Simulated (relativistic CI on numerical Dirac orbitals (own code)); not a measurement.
```
atom V  Z=23  charge=2  electrons=21
nucleus A=51  rms_radius_fm=3.6002
hamiltonian dirac-coulomb  breit=on  qed=on  c_scale=1
orbitals kli  potential=per-configuration
slater_scale 0.9
correlation none
mixing on
configurations
  [Ar] 3d3
  [He] 2s2 2p5 3s2 3p6 3d4
end
absorption L2,3 T=300 lorentz=0.4 gauss=0.3
crystal_field Oh 10Dq=16950
```

Launched with (the task file carries these settings):
```bash
python run_levels.py task.json out
```

Multiplet model: relativistic Dirac–Coulomb–Breit theory, one configuration a step, Slater integrals scaled by 0.9, 300 K, Voigt broadening (Lorentzian 0.4 eV, Gaussian 0.3 eV full widths), computed with a radial Dirac CI code. Dichroism is for the ground state at zero temperature, magnetised by an exchange field of 10 meV on Sz (linear: z less the mean of x and y).

The L₂,₃ X-ray absorption spectrum that results:

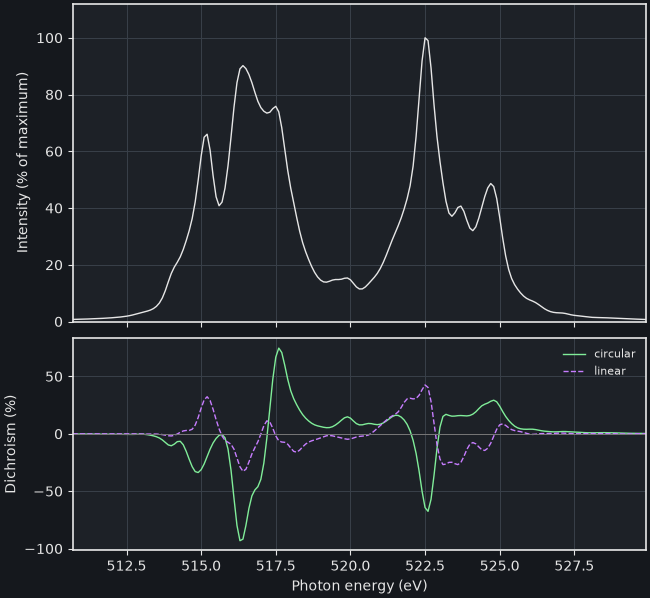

The main maxima lie at 515.2 eV (66), 516.4 eV (90), 517.5 eV (76), 519.9 eV (15), 522.5 eV (100), 523.7 eV (41) and 524.7 eV (49), heights in % of the largest; the centroid is at 519.5 eV. The ground state has S = 1.50. The circular dichroism (Δm = −1 less Δm = +1) is largest at 516.3 eV, −93 % of the isotropic maximum. The magnetised ground state has ⟨Lz⟩ = 0.04 and ⟨Sz⟩ = −1.50.

Caveat: free-ion energies, so absolute edge positions are off by a few eV from solids.
